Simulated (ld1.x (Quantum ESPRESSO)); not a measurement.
**Pm: an input that ld1.x accepts and what odd changes do to it**

Aim: generate and test a potential, then make single odd or senseless changes to its input and see how the program answers each.

Method: ld1.x (Quantum ESPRESSO) 7.5, LDA (PZ), scalar-relativistic.

14 further runs of the same task are left out: 10 that didn't finish, 4 set aside as unsound or not needed.

## Step 1: Starting point

The settings as typed:

- element: promethium (Pm, Z = 61)
- type: PAW
- frozen core: [Kr] 4d10
- valence charge: 15
- reference configuration: 4f4 5s2 5p6 5d1 6s2 6p0
- partial waves: 5s (bound): rcut 2.45, rcutus 2.60 bohr; 6s (bound): rcut 2.45, rcutus 2.60 bohr; 5p (bound): rcut 2.15, rcutus 2.55 bohr; 6p (bound, empty): rcut 2.15, rcutus 2.55 bohr; 5d (bound): rcut 2.45, rcutus 3.25 bohr; 5d channel at 3.3 Ry: rcut 2.45, rcutus 3.25 bohr; 4f (bound): rcut 1.20, rcutus 1.40 bohr; 4f channel at 1.95 Ry: rcut 1.20, rcutus 1.40 bohr
- local potential: all-electron potential smoothed inside 3.05 bohr (lloc = -1)
- core correction: Bessel-smoothed model core inside 0.95 bohr
- augmentation charge: BG, radius 1.35 bohr

An earlier all-electron run gives the scale for the radii.

All-electron outer shells of the reference configuration (LDA (PZ), scalar-relativistic, ld1.x):

```
shell  level (eV)  outermost node (bohr)  outermost maximum (bohr)
   4p     -243.02                   0.31                      0.58
   4d     -129.20                   0.29                      0.60
   5s      -45.34                   0.70                      1.27
   5p      -25.43                   0.75                      1.44
   4f       -7.69                      –                      0.62
   6s       -4.08                   1.70                      3.50
   5d       -2.98                   0.85                      2.07
   6p       -1.40                   2.03                      4.72
```

## Step 2: The input that generates

The input, Pm.in:

```
 &input
   title='Pm', zed=61., rel=1, dft='PZ', iswitch=3,
   config='[Xe] 4f4 5d1 6s2 6p0',
   nld=4, rlderiv=3.55, eminld=-5.0, emaxld=5.0, deld=0.02
 /
 &inputp
   pseudotype=3, lpaw=.true., tm=.true., lloc=-1, rcloc=3.05,
   nlcc=.true., new_core_ps=.true., rcore=0.95,
   which_augfun='BG', rmatch_augfun=1.35,
   file_pseudopw='Pm.UPF', file_wfcaegen='ae.wfc', file_wfcncgen='nc.wfc', file_beta='beta', file_chi='chi', file_wfcusgen='us.wfc'
 /
8
5S  1  0   2.00   0.00  2.45  2.60  0.0
6S  2  0   2.00   0.00  2.45  2.60  0.0
5P  2  1   6.00   0.00  2.15  2.55  0.0
6P  3  1   0.00   0.00  2.15  2.55  0.0
5D  3  2   1.00   0.00  2.45  3.25  0.0
5D  3  2   0.00   3.30  2.45  3.25  0.0
4F  4  3   4.00   0.00  1.20  1.40  0.0
4F  4  3   0.00   1.95  1.20  1.40  0.0
 &test
   configts(1)='4f4 5s2 5p6 5d1 6s2 6p0'
 /
```

Run with:

```console
$ ld1.x < Pm.in > Pm.out
```

The output, Pm.out (without the banner and most projector matrices):

```text
     Program LD1 v.7.5
     --------------------------- All-electron run ----------------------------

     Pm
     scalar relativistic calculation

     atomic number is 61.00
     dft =PZ   lsd =0 sic =0 latt =0  beta=0.20 tr2=1.0E-14
     Exchange-correlation= PZ
                           (   1   1   0   0   0   0   0)
     mesh =1259 r(mesh) = 100.89962 a.u. xmin = -7.00 dx = 0.01250
     1 Ry =  13.60569312 eV, c = 137.03599908

     n l     nl                  e(Ry)          e(Ha)          e(eV)
     1 0     1S 1( 2.00)     -3306.4303     -1653.2151    -44986.2759
     2 0     2S 1( 2.00)      -538.0758      -269.0379     -7320.8941
     2 1     2P 1( 6.00)      -480.7816      -240.3908     -6541.3663
     3 0     3S 1( 2.00)      -117.7420       -58.8710     -1601.9615
     3 1     3P 1( 6.00)       -99.7519       -49.8759     -1357.1935
     4 0     4S 1( 2.00)       -23.7804       -11.8902      -323.5488
     4 1     4P 1( 6.00)       -17.8615        -8.9308      -243.0182
     3 2     3D 1(10.00)       -75.0318       -37.5159     -1020.8595
     5 0     5S 1( 2.00)        -3.3322        -1.6661       -45.3365
     5 1     5P 1( 6.00)        -1.8689        -0.9345       -25.4278
     4 2     4D 1(10.00)        -9.4963        -4.7481      -129.2033
     4 3     4F 1( 4.00)        -0.5654        -0.2827        -7.6921
     5 2     5D 1( 1.00)        -0.2191        -0.1096        -2.9816
     6 0     6S 1( 2.00)        -0.2997        -0.1499        -4.0779
     6 1     6P 1( 0.00)        -0.1031        -0.0515        -1.4022

     final scf error:  1.9E-15 reached in  33 iterations

     Etot =  -20026.852276 Ry,  -10013.426138 Ha, -272479.206290 eV

     Ekin =   21357.063825 Ry,   10678.531912 Ha,  290577.656410 eV
     Encl =  -48684.264066 Ry,  -24342.132033 Ha, -662383.156806 eV
     Eh   =    7742.780577 Ry,    3871.390288 Ha,  105345.896444 eV
     Exc  =    -442.432611 Ry,    -221.216306 Ha,   -6019.602339 eV

     normalization and overlap integrals

     s(1S/1S) =  1.000000  <r> =   0.0232  <r2> =    0.0007  r(max) =   0.0148
     s(2S/2S) =  1.000000  <r> =   0.0990  <r2> =    0.0116  r(max) =   0.0843
     s(2P/2P) =  1.000000  <r> =   0.0871  <r2> =    0.0093  r(max) =   0.0673
     s(3S/3S) =  1.000000  <r> =   0.2609  <r2> =    0.0777  r(max) =   0.2379
     s(3P/3P) =  1.000000  <r> =   0.2590  <r2> =    0.0778  r(max) =   0.2350
     s(4S/4S) =  1.000000  <r> =   0.5923  <r2> =    0.3960  r(max) =   0.5497
     s(4P/4P) =  1.000000  <r> =   0.6267  <r2> =    0.4468  r(max) =   0.5779
     s(3D/3D) =  1.000000  <r> =   0.2364  <r2> =    0.0658  r(max) =   0.1924
     s(5S/5S) =  1.000000  <r> =   1.4151  <r2> =    2.2527  r(max) =   1.2701
     s(5P/5P) =  1.000000  <r> =   1.6512  <r2> =    3.0977  r(max) =   1.4393
     s(4D/4D) =  1.000000  <r> =   0.6852  <r2> =    0.5446  r(max) =   0.6000
     s(4F/4F) =  1.000000  <r> =   0.9586  <r2> =    1.2123  r(max) =   0.6229
     s(5D/5D) =  1.000000  <r> =   2.8602  <r2> =    9.9884  r(max) =   2.0681
     s(6S/6S) =  1.000000  <r> =   4.1112  <r2> =   19.1793  r(max) =   3.4960
     s(6P/6P) =  1.000000  <r> =   5.6667  <r2> =   36.8532  r(max) =   4.7191

     ------------------------ End of All-electron run ------------------------

     --------------------- Generating PAW atomic setup --------------------

      Generating local potential from pseudized AE potential:
      Matching radius rcloc =   3.0500

      Local pseudo, rcloc= 3.047 Estimated cut-off energy=     2.65 Ry

      Computing core charge for nlcc:

       r > 0.95 : true rho core
      Core charge pseudized with two Bessel functions
      Integrated core pseudo-charge :  24.14
      Wfc-us  5S rcutus= 2.622  Estimated cut-off energy=     8.33 Ry
      Wfc-us  6S rcutus= 2.622  Estimated cut-off energy=    16.99 Ry
      Wfc-us  5P rcutus= 2.558  Estimated cut-off energy=    13.03 Ry
      Wfc-us  6P rcutus= 2.558  Estimated cut-off energy=    23.96 Ry
      Wfc-us  5D rcutus= 3.284  Estimated cut-off energy=    10.71 Ry
      Wfc-us  5D rcutus= 3.284  Estimated cut-off energy=    12.48 Ry
      Wfc-us  4F rcutus= 1.404  Estimated cut-off energy=    80.54 Ry
      Wfc-us  4F rcutus= 1.404  Estimated cut-off energy=   134.65 Ry

     Required augmentation: BG   radius:    1.350000
     Message from routine us2paw:
     WARNING: using Bloechl style augmentation functions is not a good idea, as analytical overlap are not implemented in pwscf: use BESSEL or GAUSS instead.
     Message from routine us2paw:
     WARNING: using Bloechl style augmentation functions is not a good idea, as analytical overlap are not implemented in pwscf: use BESSEL or GAUSS instead.
     Message from routine us2paw:
     WARNING: using Bloechl style augmentation functions is not a good idea, as analytical overlap are not implemented in pwscf: use BESSEL or GAUSS instead.
     Message from routine us2paw:
     WARNING: using Bloechl style augmentation functions is not a good idea, as analytical overlap are not implemented in pwscf: use BESSEL or GAUSS instead.
     [... 1 repeated line left out ...]
     WARNING: using Bloechl style augmentation functions is not a good idea, as analytical overlap are not implemented in pwscf: use BESSEL or GAUSS instead.
     [... 1 repeated line left out ...]
     WARNING: using Bloechl style augmentation functions is not a good idea, as analytical overlap are not implemented in pwscf: use BESSEL or GAUSS instead.
     [... 1 repeated line left out ...]
     WARNING: using Bloechl style augmentation functions is not a good idea, as analytical overlap are not implemented in pwscf: use BESSEL or GAUSS instead.
     [... 1 repeated line left out ...]
     WARNING: using Bloechl style augmentation functions is not a good idea, as analytical overlap are not implemented in pwscf: use BESSEL or GAUSS instead.
     [... 1 repeated line left out ...]
     WARNING: using Bloechl style augmentation functions is not a good idea, as analytical overlap are not implemented in pwscf: use BESSEL or GAUSS instead.
     [... 1 repeated line left out ...]
     WARNING: using Bloechl style augmentation functions is not a good idea, as analytical overlap are not implemented in pwscf: use BESSEL or GAUSS instead.
     [... 1 repeated line left out ...]
     WARNING: using Bloechl style augmentation functions is not a good idea, as analytical overlap are not implemented in pwscf: use BESSEL or GAUSS instead.
     [... 1 repeated line left out ...]
     WARNING: using Bloechl style augmentation functions is not a good idea, as analytical overlap are not implemented in pwscf: use BESSEL or GAUSS instead.
     [... 1 repeated line left out ...]
     WARNING: using Bloechl style augmentation functions is not a good idea, as analytical overlap are not implemented in pwscf: use BESSEL or GAUSS instead.
     [... 1 repeated line left out ...]
     WARNING: using Bloechl style augmentation functions is not a good idea, as analytical overlap are not implemented in pwscf: use BESSEL or GAUSS instead.
     [... 1 repeated line left out ...]
     WARNING: using Bloechl style augmentation functions is not a good idea, as analytical overlap are not implemented in pwscf: use BESSEL or GAUSS instead.
     [... 1 repeated line left out ...]
     WARNING: using Bloechl style augmentation functions is not a good idea, as analytical overlap are not implemented in pwscf: use BESSEL or GAUSS instead.
     [... 1 repeated line left out ...]
     WARNING: using Bloechl style augmentation functions is not a good idea, as analytical overlap are not implemented in pwscf: use BESSEL or GAUSS instead.
     [... 1 repeated line left out ...]
     WARNING: using Bloechl style augmentation functions is not a good idea, as analytical overlap are not implemented in pwscf: use BESSEL or GAUSS instead.
     [... 1 repeated line left out ...]
     WARNING: using Bloechl style augmentation functions is not a good idea, as analytical overlap are not implemented in pwscf: use BESSEL or GAUSS instead.
     [... 1 repeated line left out ...]
     WARNING: using Bloechl style augmentation functions is not a good idea, as analytical overlap are not implemented in pwscf: use BESSEL or GAUSS instead.
     [... 1 repeated line left out ...]
     WARNING: using Bloechl style augmentation functions is not a good idea, as analytical overlap are not implemented in pwscf: use BESSEL or GAUSS instead.
     [... 1 repeated line left out ...]
     WARNING: using Bloechl style augmentation functions is not a good idea, as analytical overlap are not implemented in pwscf: use BESSEL or GAUSS instead.
     [... 1 repeated line left out ...]
     WARNING: using Bloechl style augmentation functions is not a good idea, as analytical overlap are not implemented in pwscf: use BESSEL or GAUSS instead.
     [... 1 repeated line left out ...]
     WARNING: using Bloechl style augmentation functions is not a good idea, as analytical overlap are not implemented in pwscf: use BESSEL or GAUSS instead.
     [... 1 repeated line left out ...]
     WARNING: using Bloechl style augmentation functions is not a good idea, as analytical overlap are not implemented in pwscf: use BESSEL or GAUSS instead.
     [... 1 repeated line left out ...]
     WARNING: using Bloechl style augmentation functions is not a good idea, as analytical overlap are not implemented in pwscf: use BESSEL or GAUSS instead.
     [... 1 repeated line left out ...]
     WARNING: using Bloechl style augmentation functions is not a good idea, as analytical overlap are not implemented in pwscf: use BESSEL or GAUSS instead.
     [... 1 repeated line left out ...]
     WARNING: using Bloechl style augmentation functions is not a good idea, as analytical overlap are not implemented in pwscf: use BESSEL or GAUSS instead.
     [... 1 repeated line left out ...]
     WARNING: using Bloechl style augmentation functions is not a good idea, as analytical overlap are not implemented in pwscf: use BESSEL or GAUSS instead.
     [... 1 repeated line left out ...]
     WARNING: using Bloechl style augmentation functions is not a good idea, as analytical overlap are not implemented in pwscf: use BESSEL or GAUSS instead.
     Gaussians generated with zeta:    18.537809

     Estimated PAW energy = -554.485211 Ryd

     The PAW screened D coefficients
    -0.57987     0.88862     0.00000     0.00000     0.00000     0.00000
     0.00000     0.00000
     0.88862     0.38372     0.00000     0.00000     0.00000     0.00000
     0.00000     0.00000
     0.00000     0.00000    -1.11639    -0.14084     0.00000     0.00000
     0.00000     0.00000
     0.00000     0.00000    -0.14084    -0.17071     0.00000     0.00000
     0.00000     0.00000
     0.00000     0.00000     0.00000     0.00000    -0.23644     0.04272
     0.00000     0.00000
     0.00000     0.00000     0.00000     0.00000     0.04272     0.45325
     0.00000     0.00000
     0.00000     0.00000     0.00000     0.00000     0.00000     0.00000
    -5.17192    -4.23238
     0.00000     0.00000     0.00000     0.00000     0.00000     0.00000
    -4.23238    -8.80025

     The PAW descreened D coefficients (US)
    -1.54260    -2.88258     0.00000     0.00000     0.00000     0.00000
     0.00000     0.00000
    -2.88258    -2.91545     0.00000     0.00000     0.00000     0.00000
     0.00000     0.00000
     0.00000     0.00000    -0.34607    -1.39924     0.00000     0.00000
     0.00000     0.00000
     0.00000     0.00000    -1.39924    -1.09719     0.00000     0.00000
     0.00000     0.00000
     0.00000     0.00000     0.00000     0.00000     1.67699     2.36992
     0.00000     0.00000
     0.00000     0.00000     0.00000     0.00000     2.36992     1.21838
     0.00000     0.00000
     0.00000     0.00000     0.00000     0.00000     0.00000     0.00000
    -0.72302    -2.57037
     0.00000     0.00000     0.00000     0.00000     0.00000     0.00000
    -2.57037    -8.93651

     ------------------- End of pseudopotential generation -------------------

     [... the all-electron block is printed once more ...]


     Computing logarithmic derivative in   3.56226
     Computing logarithmic derivative in   3.56226
     Computing the partial wave expansion
     R is outside the sphere for l=    0 j= 0.00
     R is outside the sphere for l=    0 j= 0.00
     R is outside the sphere for l=    1 j= 0.00
     R is outside the sphere for l=    1 j= 0.00
     R is outside the sphere for l=    2 j= 0.00
     R is outside the sphere for l=    2 j= 0.00
     R is outside the sphere for l=    3 j= 0.00
     R is outside the sphere for l=    3 j= 0.00

     ---------------------- Testing the pseudopotential ----------------------

     Pm
     scalar relativistic calculation

     atomic number is 61.00   valence charge is 15.00
     dft = SLA  PZ   NOGX NOGC   lsd =0 sic =0 latt =0  beta=0.20 tr2=1.0E-14
     mesh =1259 r(mesh) = 100.89962 xmin = -7.00 dx = 0.01250

     n l     nl             e AE (Ry)        e PS (Ry)    De AE-PS (Ry)
     4 3     4F   1( 4.00)       -0.56536       -0.56538        0.00002
     1 0     5S   1( 2.00)       -3.33217       -3.33216       -0.00001
     2 1     5P   1( 6.00)       -1.86891       -1.86891       -0.00000
     3 2     5D   1( 1.00)       -0.21915       -0.21915        0.00001
     2 0     6S   1( 2.00)       -0.29972       -0.29971       -0.00001
     3 1     6P   1( 0.00)       -0.10306       -0.10306       -0.00000

     eps = 2.7E-16  iter = 11

     Etot =  -20026.852276 Ry,  -10013.426138 Ha, -272479.206290 eV
     Etotps =  -554.485211 Ry,    -277.242605 Ha,   -7544.155617 eV

     Ekin =     261.310591 Ry,     130.655296 Ha,    3555.311715 eV
     Encl =    -493.202678 Ry,    -246.601339 Ha,   -6710.364278 eV
     Ehrt =     119.839449 Ry,      59.919725 Ha,    1630.498772 eV
     Ecxc =    -442.432574 Ry,    -221.216287 Ha,   -6019.601825 eV
     (Ecc =     -77.447986 Ry,     -38.723993 Ha,   -1053.733532 eV)

     ---------------------- End of pseudopotential test ----------------------
```

Wall time 3.2 s (1 thread, shared host). (Generation and the later configuration tests together.)

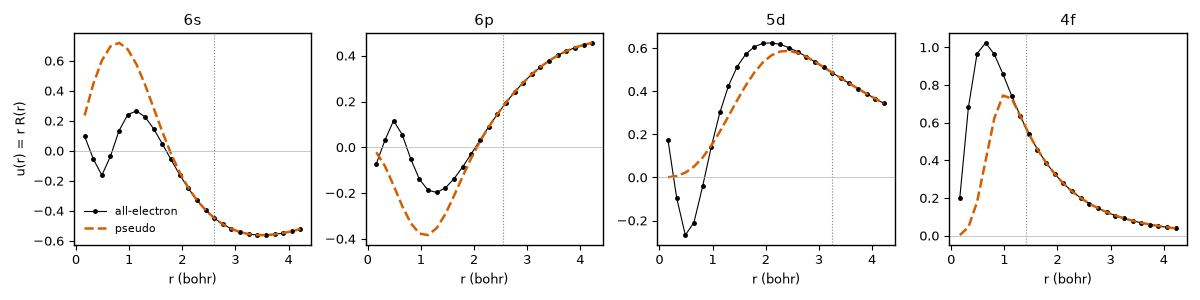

Bound waves of the atom and their pseudo partners (6s, 6p, 5d, 4f), with the matching radii dotted. The curves join 26 sampled radii, too few to resolve the innermost nodes.

## Step 3: Configuration tests

The input, Pm.test.in:

```
 &input
   title='Pm', zed=61., rel=1, dft='PZ', iswitch=2,
   config='[Xe] 4f4 5d1 6s2 6p0'
 /
 &test
   file_pseudo='Pm.UPF', nconf=10,
   configts(1)='4f4 5s2 5p6 5d1 6s2 6p0',
   configts(2)='4f5 5s2 5p6 5d0 6s2 6p0',
   configts(3)='4f5 5s2 5p6 5d0 6s1 6p0',
   configts(4)='4f5 5s2 5p6 5d0 6s0 6p0',
   configts(5)='4f5 5s2 5p6 5d1 6s1 6p0',
   configts(6)='4f5 5s2 5p6 5d0 6s0 6p1',
   configts(7)='4f4 5s2 5p6 5d0 6s2 6p0',
   configts(8)='4f6 5s2 5p6 5d0 6s0 6p0',
   configts(9)='4f4 5s2 5p6 5d1 6s2 6p0', lsdts(9)=1,
   configts(10)='4f5 5s2 5p6 5d0 6s2 6p0', lsdts(10)=1
 /
```

Run with:

```console
$ ld1.x < Pm.test.in > Pm.test.out
```

Pm.test.out, the pseudopotential blocks:

```text
     ---------------------- Testing the pseudopotential ----------------------

     Pm
     scalar relativistic calculation

     atomic number is 61.00   valence charge is 15.00
     dft =SLA  PZ   NOGX NOGC   lsd =0 sic =0 latt =0  beta=0.20 tr2=1.0E-14
     mesh =1259 r(mesh) = 100.89962 xmin = -7.00 dx = 0.01250

     n l     nl             e AE (Ry)        e PS (Ry)    De AE-PS (Ry)
     4 3     4F   1( 4.00)       -0.56536       -0.56538        0.00002
     1 0     5S   1( 2.00)       -3.33217       -3.33216       -0.00001
     2 1     5P   1( 6.00)       -1.86891       -1.86891       -0.00000
     3 2     5D   1( 1.00)       -0.21915       -0.21915        0.00001
     2 0     6S   1( 2.00)       -0.29972       -0.29971       -0.00001
     3 1     6P   1( 0.00)       -0.10306       -0.10306       -0.00000

     eps = 2.7E-16  iter = 11

     Etot =  -20026.852276 Ry,  -10013.426138 Ha, -272479.206291 eV
     Etotps =  -554.485211 Ry,    -277.242605 Ha,   -7544.155617 eV

     Ekin =     261.310591 Ry,     130.655296 Ha,    3555.311715 eV
     Encl =    -493.202678 Ry,    -246.601339 Ha,   -6710.364278 eV
     Ehrt =     119.839449 Ry,      59.919725 Ha,    1630.498772 eV
     Ecxc =    -442.432574 Ry,    -221.216287 Ha,   -6019.601825 eV
     (Ecc =     -77.447986 Ry,     -38.723993 Ha,   -1053.733532 eV)

     ---------------------- End of pseudopotential test ----------------------
```

9 tests gave no usable energy difference (4f5 5s2 5p6 5d0 6s2 6p0; 4f5 5s2 5p6 5d0 6s1 6p0; 4f5 5s2 5p6 5d0 6s0 6p0; 4f5 5s2 5p6 5d1 6s1 6p0; others); the test run stopped with "negative rho".

## Step 4: Scattering by logarithmic derivatives

Taken from the files of the generation run. The phase is arctan(r·u′/u) with u = r·R, unwrapped, with energies in Ry. A pole is an energy at which the radial function vanishes at the test radius. The pseudo phase is shifted by a multiple of π to meet the all-electron one at the reference energy. Levels narrower than the energy grid can be missing from the poles. The last column is the largest difference on the grid between −1 and +1 Ry.

| channel | radius (bohr) | reference (Ry) | poles AE | poles PS | window around the reference with phases within 0.05 rad (Ry) | largest difference near zero (rad) |
| --- | --- | --- | --- | --- | --- | --- |
| s | 3.56 | -0.30 | -3.32, 1.07 | -3.32, 0.94, 3.61 | below 1.3 | 0.026 |
| p | 3.56 | -0.10 | -1.82, 1.98 | -1.82, 1.92 | below 3.0 | 0.003 |
| d | 3.56 | -0.22 | 0.14, 3.67 | 0.13, 3.66 | below 1.2 | 0.029 |
| f | 3.56 | -0.57 | -0.55, 2.22 | -0.55, 2.22 | below 3.6 | 0.007 |

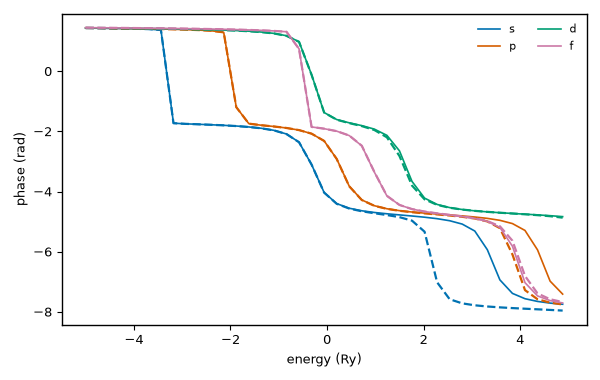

Phases by channel: all-electron solid, pseudo dashed.

## Step 5: Cutoff and ghost test in a Bessel basis

A separate test, outside the generator: the pseudo-atom's Hamiltonian at the reference potential is diagonalised in spherical Bessel functions j_l(qr) that vanish at 20 bohr, with q² up to the cutoff.

All-electron valence levels (Ry): 5s -3.3322, 6s -0.2997, 5p -1.8689, 6p -0.1031, 5d -0.2192, 4f -0.5654. The lowest levels of each channel (Ry) by cutoff; the last column sums, over occupied levels, occupation times the distance from the level at 400 Ry. A positive value at high cutoff is not a bound level.

| cutoff (Ry) | s #1 | s #2 | p #1 | p #2 | d #1 | f #1 | Σ f·Δε (mRy) |
| --- | --- | --- | --- | --- | --- | --- | --- |
| 8 | -3.3314 | -0.2730 | -1.8522 | -0.0871 | -0.2178 | 0.0961 | 2802.9 |
| 15 | -3.3321 | -0.2994 | -1.8686 | -0.1002 | -0.2191 | 0.0961 | 2649.1 |
| 25 | -3.3322 | -0.2997 | -1.8689 | -0.1029 | -0.2192 | 0.0614 | 2507.4 |
| 40 | -3.3322 | -0.2998 | -1.8689 | -0.1031 | -0.2192 | -0.4311 | 537.2 |
| 50 | -3.3322 | -0.2998 | -1.8689 | -0.1031 | -0.2192 | -0.5298 | 142.3 |
| 70 | -3.3322 | -0.2998 | -1.8689 | -0.1031 | -0.2192 | -0.5635 | 7.4 |
| 100 | -3.3322 | -0.2998 | -1.8689 | -0.1031 | -0.2192 | -0.5649 | 1.8 |
| 110 | -3.3322 | -0.2998 | -1.8689 | -0.1031 | -0.2192 | -0.5652 | 0.8 |
| 140 | -3.3322 | -0.2998 | -1.8689 | -0.1031 | -0.2192 | -0.5653 | 0.5 |
| 400 | -3.3322 | -0.2998 | -1.8689 | -0.1031 | -0.2192 | -0.5654 | 0.0 |

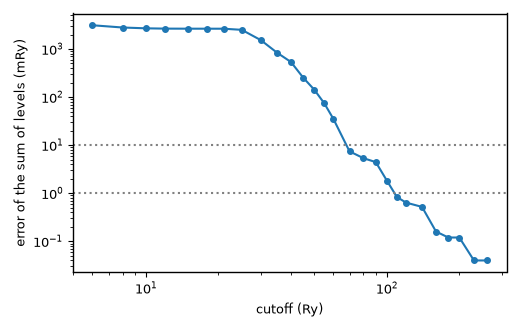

Occupation-weighted error of the valence levels against the cutoff; the dotted lines mark 10 and 1 mRy.

The sum stays within 10 mRy from 70 Ry and within 1 mRy from 110 Ry. The sum leaves out empty levels, which can need more. Ghost test: no level below the all-electron spectrum of its channel (s, p, d, f tested).

[end of part 1 of 2]
